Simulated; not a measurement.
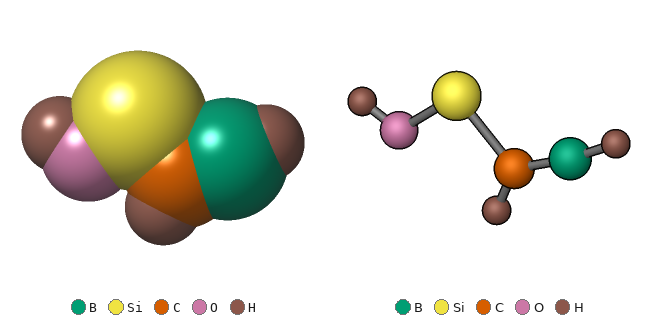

Both panels show the same species.

The computed structure is the end point of a PBE0-D4/def2-TZVP optimisation. No frequency run is at hand to confirm it as a minimum.

What is the molecular formula?

Answer. CH₃BOSi, 7 atoms: 1 carbon, 3 hydrogen, 1 boron, 1 oxygen and 1 silicon.

Which point group does it belong to?

Answer. Cs.

How many bonds of each kind are drawn?

Answer. 1 C–Si, 1 O–H, 1 B–H, 1 C–B, 1 C–H, 1 O–Si. Sticks follow a distance rule.

How many sets of symmetry-equivalent atoms are there?

Answer. 7: 1 B, 1 Si, 1 C, 1 O, 1 H, 1 H, 1 H.

Run time: the PBE0-D4/def2-TZVP run behind this (7 atoms in its input) needed 30 s on 2 threads of Arm Neoverse V1. The host was shared with other jobs. The program was a development build.
